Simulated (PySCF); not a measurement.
**Run report: C$_{6}$H$_{4}$BrNO$_{2}$, geometry relaxation**

The run: geometry relaxation of C$_{6}$H$_{4}$BrNO$_{2}$, SMILES O=[N+]([O-])c1ccc(Br)cc1. Method and program: PBE0-D3(BJ)/def2-SVP geometry optimisation, gas phase (PySCF 2.14.0).

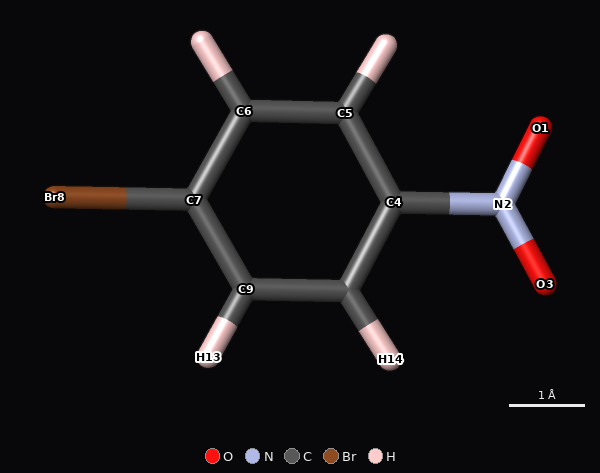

*The input geometry (stick view, seen at a tilt; atoms are numbered from 1 in the order of the input).*

Bond lengths as drawn: Br–C 1.90 Å, C–C 1.36 to 1.40 Å, C–H 1.07 to 1.09 Å, C–N 1.48 Å and N–O 1.18 to 1.22 Å.

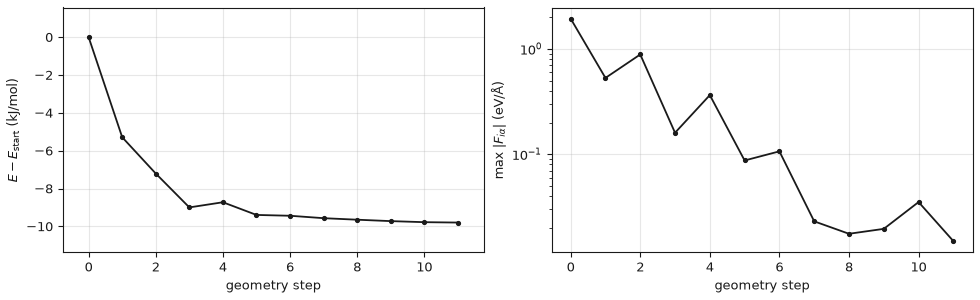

*Progress of the relaxation, step by step (steps are counted from 0).*

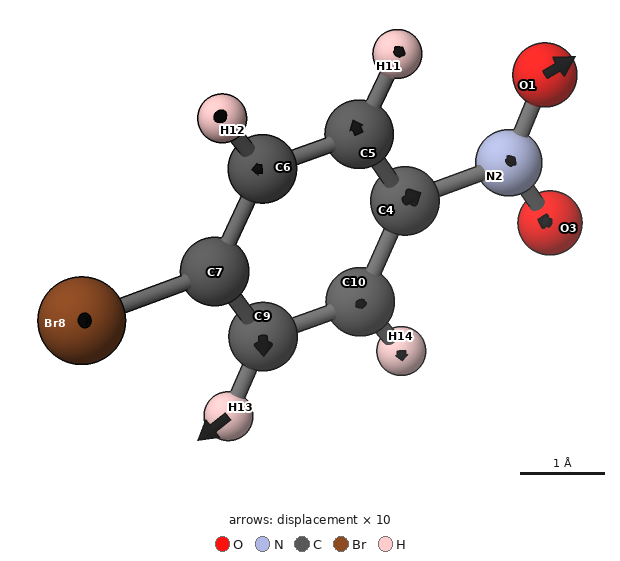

*The starting structure with the displacements as black arrows, magnified 10 times (ball-and-stick view, seen at a tilt). The two geometries are laid on each other by the best rigid fit.*

After 11 geometry steps the energy has fallen by 9.80 kJ/mol. The largest force component goes from 1.9 to 0.015 eV/Å. The largest move after the best rigid fit is that of H13, 0.048 Å. Largest moves by element: H 0.048 Å, O 0.044 Å, C 0.027 Å, Br 0.019 Å, N 0.012 Å. Distances before and after: O1–N2 1.183 → 1.210 Å, C4–C5 1.365 → 1.391 Å, C9–H13 1.068 → 1.091 Å, C7–Br8 1.902 → 1.879 Å. (Atoms are counted from 1 in the order of the input.)

The input that produced these results follows, with the program's output.

## Input
```
{"job": {"xc": "PBE0", "basis": "def2-SVP", "d3": "d3bj", "grid": 1, "maxiter": 30, "shake": 0.01, "kind": "geom"}, "charge": 0, "multiplicity": 1}
O     -2.907760     0.924270     0.473500
N     -2.359440    -0.086830     0.198820
O     -2.912920    -1.155770     0.020750
C     -0.882630    -0.029670     0.072600
C     -0.259920     1.170590     0.257230
C      1.113220     1.230690     0.147490
C      1.821810     0.061390    -0.157590
Br     3.715110     0.135330    -0.324980
C      1.155500    -1.141200    -0.329170
C     -0.219820    -1.196200    -0.221610
H     -0.838440     2.057440     0.515670
H      1.653670     2.154610     0.301060
H      1.690600    -2.026490    -0.594460
H     -0.776130    -2.113230    -0.367070
```

The first line tells a small driver script what to run in PySCF; the rest is the geometry in Å.

Launch command:
```bash
OMP_NUM_THREADS=1 python <driver script> task.json out
```

## The program's output
```
step   0  E = -3008.90623914  max force = 0.037660
step   1  E = -3008.90825291  max force = 0.010309
step   2  E = -3008.90898345  max force = 0.017212
step   3  E = -3008.90966522  max force = 0.003111
step   4  E = -3008.90956129  max force = 0.007083
step   5  E = -3008.90981661  max force = 0.001697
step   6  E = -3008.90983318  max force = 0.002073
step   7  E = -3008.90988193  max force = 0.000449
step   8  E = -3008.90991269  max force = 0.000342
step   9  E = -3008.90994108  max force = 0.000381
step  10  E = -3008.90996238  max force = 0.000685
step  11  E = -3008.90997005  max force = 0.000292
optimisation converged
```

## Trajectory as extended XYZ (Å, eV, eV/Å), 12 frames, from step=0 to step=11
```
14
Properties=species:S:1:pos:R:3:forces:R:3 step=0 energy=-81876.50917
O    -2.9078    0.9243    0.4735   -1.1076   1.9366   0.5031
N    -2.3594   -0.0868    0.1988    0.7846  -1.7831  -0.4255
O    -2.9129   -1.1558    0.0208    0.4019   0.1640  -0.0169
C    -0.8826   -0.0297    0.0726   -1.5474  -0.7654  -0.0272
C    -0.2599    1.1706    0.2572    0.2122   1.1002   0.3323
C     1.1132    1.2307    0.1475    0.6588  -0.4182  -0.1335
C     1.8218    0.0614   -0.1576    0.3757   0.5294   0.1353
Br    3.7151    0.1353   -0.3250   -0.4702  -0.0456   0.0370
C     1.1555   -1.1412   -0.3292    0.0271   0.0237  -0.1979
C    -0.2198   -1.1962   -0.2216    0.2154  -0.1113  -0.0367
H    -0.8384    2.0574    0.5157   -0.0788  -0.0313  -0.0597
H     1.6537    2.1546    0.3011    0.1085   0.3433   0.0316
H     1.6906   -2.0265   -0.5945    0.5606  -0.7185  -0.1226
H    -0.7761   -2.1132   -0.3671   -0.1408  -0.2237  -0.0194
14
Properties=species:S:1:pos:R:3:forces:R:3 step=1 energy=-81876.56397
O    -3.0141    0.9035   -0.0242    0.2106  -0.5301  -0.0359
N    -2.4302   -0.1101   -0.3650   -0.3526   0.4182  -0.2744
O    -2.9393   -1.0527   -0.9371    0.1477   0.1655   0.3827
C    -0.9839   -0.1541   -0.1371    0.1608   0.0795  -0.2255
C    -0.3166    1.0319    0.1649   -0.0148  -0.2162  -0.0157
C     1.0683    1.0129    0.2815   -0.0135   0.0581   0.1250
C     1.7564   -0.1901    0.1081   -0.1110  -0.0179   0.0850
Br    3.5995   -0.2559    0.4268    0.2037   0.0524  -0.1034
C     1.0851   -1.3645   -0.2376   -0.0769  -0.0371  -0.0059
C    -0.2986   -1.3454   -0.3573   -0.1444  -0.0388  -0.0205
H    -0.8939    1.9432    0.2985   -0.0396   0.1083   0.0127
H     1.6144    1.9283    0.5215   -0.0235  -0.0643   0.0132
H     1.6420   -2.2838   -0.4251    0.0035  -0.0089   0.1123
H    -0.8668   -2.2401   -0.6189    0.0500   0.0314  -0.0496
14
Properties=species:S:1:pos:R:3:forces:R:3 step=2 energy=-81876.58385
O    -3.0191    0.8868   -0.0027    0.1646   0.0443  -0.3467
N    -2.4269   -0.0956   -0.3986   -0.2915  -0.2272   0.8851
O    -2.9516   -1.0918   -0.8432    0.0309   0.0887  -0.2883
C    -0.9767   -0.1338   -0.1989    0.1466   0.1154  -0.3177
C    -0.3085    1.0390    0.1403   -0.0880  -0.0063   0.0460
C     1.0705    1.0089    0.3077   -0.0028  -0.0197  -0.0016
C     1.7531   -0.1970    0.1337   -0.0103  -0.0129   0.0068
Br    3.6172   -0.2452    0.3821   -0.0389  -0.0065  -0.0249
C     1.0742   -1.3668   -0.2180    0.0659  -0.0313  -0.0381
C    -0.3035   -1.3354   -0.3964    0.0019   0.0555   0.0320
H    -0.8823    1.9566    0.2735    0.0031   0.0029  -0.0016
H     1.6172    1.9163    0.5681   -0.0047  -0.0055   0.0169
H     1.6272   -2.2952   -0.3675    0.0051  -0.0097   0.0377
H    -0.8682   -2.2237   -0.6812    0.0181   0.0121  -0.0055
14
Properties=species:S:1:pos:R:3:forces:R:3 step=3 energy=-81876.60240
O    -2.9980    0.9169   -0.0452   -0.1093  -0.0729  -0.0105
N    -2.4301   -0.1010   -0.3726    0.1570   0.1047  -0.1398
O    -2.9536   -1.0849   -0.8418   -0.1600  -0.0447   0.0403
C    -0.9746   -0.1362   -0.2067    0.0219   0.0042   0.0335
C    -0.3156    1.0362    0.1455    0.0141  -0.0105   0.1001
C     1.0624    1.0017    0.3191    0.0449   0.0230  -0.0534
C     1.7502   -0.2002    0.1356    0.0273   0.0035  -0.0152
Br    3.6226   -0.2270    0.3357   -0.0825  -0.0258   0.0253
C     1.0763   -1.3741   -0.2120    0.0448   0.0495  -0.0513
C    -0.3004   -1.3377   -0.3996    0.0089   0.0132   0.0655
H    -0.8915    1.9527    0.2868    0.0327  -0.0519  -0.0061
H     1.6077    1.9068    0.5873    0.0159   0.0198   0.0114
H     1.6299   -2.3044   -0.3457   -0.0005   0.0000  -0.0109
H    -0.8627   -2.2257   -0.6873   -0.0153  -0.0120   0.0111
14
Properties=species:S:1:pos:R:3:forces:R:3 step=4 energy=-81876.59957
O    -3.0254    0.9076   -0.0828    0.2686   0.1916   0.1483
N    -2.4332   -0.1056   -0.3804   -0.3642   0.1515  -0.2007
O    -2.9675   -1.0889   -0.8412    0.2680  -0.2639   0.0273
C    -0.9761   -0.1322   -0.1991    0.0044  -0.0916   0.0344
C    -0.3080    1.0346    0.1570   -0.1112   0.0806   0.0313
C     1.0722    1.0061    0.3191   -0.0232  -0.0479  -0.0218
C     1.7562   -0.1967    0.1290    0.0083  -0.0034   0.0039
Br    3.6224   -0.2430    0.3445    0.0069   0.0065   0.0082
C     1.0787   -1.3672   -0.2197   -0.0127   0.0016  -0.0047
C    -0.3004   -1.3327   -0.3899   -0.0091  -0.0344  -0.0278
H    -0.8811    1.9502    0.3028   -0.0133   0.0172   0.0008
H     1.6182    1.9106    0.5905   -0.0101  -0.0008   0.0041
H     1.6305   -2.2979   -0.3588   -0.0038   0.0011  -0.0037
H    -0.8641   -2.2220   -0.6719   -0.0086  -0.0081   0.0003
14
Properties=species:S:1:pos:R:3:forces:R:3 step=5 energy=-81876.60652
O    -3.0070    0.9208   -0.0888   -0.0259  -0.0641  -0.0702
N    -2.4322   -0.1017   -0.3904    0.0556   0.0091   0.0696
O    -2.9546   -1.1004   -0.8337   -0.0199   0.0873   0.0298
C    -0.9769   -0.1338   -0.1992    0.0397  -0.0338  -0.0011
C    -0.3124    1.0346    0.1593   -0.0247   0.0143  -0.0155
C     1.0683    1.0065    0.3185   -0.0227  -0.0205   0.0151
C     1.7533   -0.1956    0.1275   -0.0194  -0.0024   0.0104
Br    3.6158   -0.2460    0.3566    0.0581   0.0179  -0.0006
C     1.0778   -1.3661   -0.2238   -0.0265  -0.0271   0.0177
C    -0.3018   -1.3348   -0.3889    0.0048  -0.0074  -0.0610
H    -0.8866    1.9488    0.3049   -0.0159   0.0311   0.0006
H     1.6137    1.9110    0.5924   -0.0111  -0.0123   0.0016
H     1.6308   -2.2957   -0.3654   -0.0003   0.0012   0.0040
H    -0.8660   -2.2246   -0.6698    0.0080   0.0067  -0.0004
14
Properties=species:S:1:pos:R:3:forces:R:3 step=6 energy=-81876.60697
O    -2.9949    0.9338   -0.1050   -0.0039   0.0200  -0.0260
N    -2.4270   -0.0962   -0.3908   -0.0358  -0.0652   0.0054
O    -2.9628   -1.0950   -0.8155    0.0040  -0.0386  -0.0106
C    -0.9719   -0.1388   -0.2059   -0.0850   0.0769   0.0113
C    -0.3191    1.0346    0.1559    0.1066  -0.0923   0.0094
C     1.0599    1.0007    0.3245    0.0338   0.0672   0.0172
C     1.7509   -0.1984    0.1351   -0.0006   0.0048  -0.0014
Br    3.6175   -0.2299    0.3594   -0.0152  -0.0077   0.0059
C     1.0815   -1.3718   -0.2206    0.0014   0.0221   0.0045
C    -0.2967   -1.3400   -0.3972   -0.0202   0.0259  -0.0142
H    -0.8963    1.9485    0.2994    0.0112  -0.0219  -0.0058
H     1.6033    1.9047    0.6024    0.0113   0.0043   0.0048
H     1.6373   -2.3001   -0.3594    0.0002   0.0016  -0.0036
H    -0.8591   -2.2289   -0.6832   -0.0079   0.0029   0.0030
14
Properties=species:S:1:pos:R:3:forces:R:3 step=7 energy=-81876.60830
O    -3.0042    0.9263   -0.1124    0.0034   0.0177  -0.0184
N    -2.4296   -0.1014   -0.3929    0.0012  -0.0050  -0.0008
O    -2.9571   -1.1048   -0.8171   -0.0134  -0.0231   0.0008
C    -0.9744   -0.1348   -0.2053   -0.0102   0.0088   0.0078
C    -0.3150    1.0350    0.1569    0.0017  -0.0113   0.0176
C     1.0641    1.0034    0.3266    0.0011   0.0095  -0.0012
C     1.7519   -0.1972    0.1365    0.0073   0.0003  -0.0019
Br    3.6188   -0.2343    0.3601   -0.0207  -0.0073   0.0055
C     1.0790   -1.3685   -0.2198    0.0103   0.0084   0.0015
C    -0.2992   -1.3356   -0.3967    0.0137   0.0061  -0.0106
H    -0.8906    1.9499    0.3007    0.0030  -0.0079  -0.0034
H     1.6080    1.9070    0.6050    0.0017   0.0035   0.0033
H     1.6330   -2.2977   -0.3593    0.0019   0.0006  -0.0035
H    -0.8622   -2.2241   -0.6831   -0.0011  -0.0002   0.0032
14
Properties=species:S:1:pos:R:3:forces:R:3 step=8 energy=-81876.60913
O    -3.0032    0.9297   -0.1444    0.0016   0.0176  -0.0087
N    -2.4295   -0.1047   -0.4009   -0.0006  -0.0057  -0.0107
O    -2.9575   -1.1151   -0.8080    0.0072  -0.0139   0.0103
C    -0.9746   -0.1362   -0.2066   -0.0039  -0.0038   0.0061
C    -0.3171    1.0335    0.1593   -0.0052   0.0088   0.0112
C     1.0617    1.0052    0.3325   -0.0026  -0.0071   0.0011
C     1.7518   -0.1941    0.1412   -0.0020   0.0006   0.0003
Br    3.6170   -0.2332    0.3717   -0.0024   0.0036   0.0056
C     1.0815   -1.3653   -0.2195    0.0005  -0.0053   0.0035
C    -0.2966   -1.3354   -0.3976    0.0091   0.0040  -0.0171
H    -0.8943    1.9471    0.3025   -0.0016   0.0008  -0.0028
H     1.6032    1.9091    0.6150   -0.0022   0.0009   0.0017
H     1.6375   -2.2931   -0.3605    0.0016   0.0011  -0.0013
H    -0.8575   -2.2246   -0.6855    0.0005  -0.0015   0.0008
14
Properties=species:S:1:pos:R:3:forces:R:3 step=9 energy=-81876.60991
O    -3.0045    0.9275   -0.1914    0.0029   0.0106   0.0007
N    -2.4283   -0.1132   -0.4143    0.0081  -0.0069  -0.0176
O    -2.9528   -1.1356   -0.7958    0.0038  -0.0011   0.0143
C    -0.9744   -0.1377   -0.2107    0.0088  -0.0139  -0.0005
C    -0.3224    1.0335    0.1608   -0.0117   0.0013   0.0059
C     1.0555    1.0077    0.3422   -0.0030   0.0012   0.0033
C     1.7505   -0.1888    0.1515    0.0029   0.0030   0.0027
Br    3.6137   -0.2222    0.3943    0.0089   0.0041   0.0051
C     1.0868   -1.3613   -0.2169   -0.0114   0.0158   0.0051
C    -0.2904   -1.3336   -0.4011   -0.0043  -0.0196  -0.0170
H    -0.9026    1.9455    0.3015   -0.0030   0.0040  -0.0021
H     1.5929    1.9121    0.6308   -0.0029   0.0004   0.0006
H     1.6463   -2.2869   -0.3589    0.0001   0.0033   0.0005
H    -0.8477   -2.2239   -0.6929    0.0009  -0.0021  -0.0009
14
Properties=species:S:1:pos:R:3:forces:R:3 step=10 energy=-81876.61049
O    -3.0017    0.9221   -0.2370   -0.0100   0.0002   0.0042
N    -2.4258   -0.1250   -0.4290    0.0069  -0.0063  -0.0154
O    -2.9496   -1.1572   -0.7840    0.0058   0.0042   0.0116
C    -0.9729   -0.1446   -0.2180   -0.0056   0.0000  -0.0077
C    -0.3300    1.0299    0.1595   -0.0121   0.0188   0.0098
C     1.0464    1.0142    0.3530   -0.0134  -0.0243  -0.0071
C     1.7487   -0.1783    0.1647   -0.0025   0.0041   0.0021
Br    3.6102   -0.2037    0.4233    0.0028   0.0022   0.0023
C     1.0933   -1.3527   -0.2125    0.0177  -0.0346  -0.0077
C    -0.2825   -1.3370   -0.4074    0.0085   0.0352   0.0100
H    -0.9169    1.9383    0.2959   -0.0057   0.0001  -0.0024
H     1.5758    1.9212    0.6482   -0.0062   0.0002  -0.0007
H     1.6601   -2.2739   -0.3536    0.0066  -0.0003   0.0013
H    -0.8324   -2.2302   -0.7041    0.0072   0.0006  -0.0004
14
Properties=species:S:1:pos:R:3:forces:R:3 step=11 energy=-81876.61069
O    -3.0070    0.9039   -0.2839   -0.0008  -0.0057   0.0006
N    -2.4241   -0.1445   -0.4460   -0.0004  -0.0098   0.0144
O    -2.9408   -1.1897   -0.7724    0.0096   0.0150  -0.0021
C    -0.9723   -0.1497   -0.2266    0.0091  -0.0052  -0.0140
C    -0.3424    1.0295    0.1575    0.0010  -0.0069  -0.0023
C     1.0324    1.0212    0.3627    0.0138   0.0111   0.0063
C     1.7475   -0.1646    0.1789   -0.0149  -0.0056  -0.0013
Br    3.6060   -0.1787    0.4587    0.0000   0.0147   0.0003
C     1.1057   -1.3431   -0.2083   -0.0065  -0.0006  -0.0027
C    -0.2688   -1.3349   -0.4131   -0.0098  -0.0089   0.0017
H    -0.9368    1.9337    0.2892   -0.0024   0.0027   0.0007
H     1.5523    1.9314    0.6649   -0.0033   0.0022   0.0001
H     1.6805   -2.2597   -0.3478    0.0006   0.0010   0.0013
H    -0.8098   -2.2319   -0.7147    0.0039  -0.0039  -0.0030
```

## Summary

```csv
quantity,value
outcome,converged
total energy,−3008.909970 hartree
dipole moment,3.13 D
point group,C2v
hardware,"1 CPU thread, shared host"
wall time,3.4 min
peak memory,0.98 GiB
```

Hardware used: one thread of Arm Neoverse V2. The machine was shared with other jobs.
